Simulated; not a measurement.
# A vibronic line shape

A model of a colour centre with displaced harmonic modes; the modes are chosen for illustration and stand for no material. The left panel shows one vibration and how strongly an electronic transition excites it, the right one the spectrum that follows at 0 K. The transition without any vibration lies at 5.187 eV (dashed).

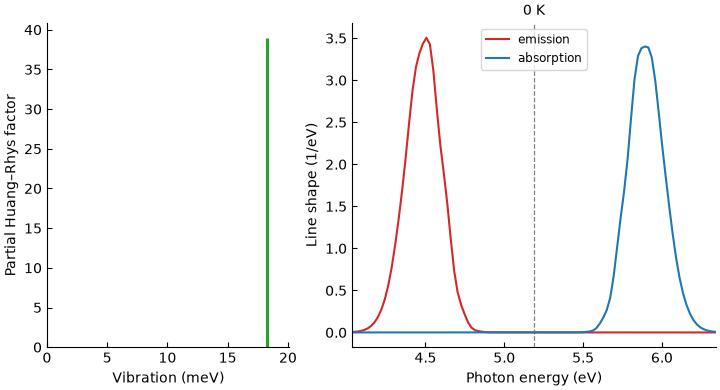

The Huang–Rhys factor is 38.90, the mean number of quanta that the transition leaves behind at low temperature, and the relaxation energy 0.71 eV. At absolute zero the zero-phonon line has a share exp(−38.90) = 1.3 × 10⁻¹⁷ of the line shape, before the factor of the photon energy that emission and absorption add, so the spectrum is all sideband. Emission peaks at 4.506 eV and absorption at 5.892 eV, on either side of the zero-phonon line.

Values given without a source come from calculations.

Cost of the run (sum-sidebands (post-processing)): 0.71 s of wall time on 1 thread of Arm Neoverse V1, shared host.
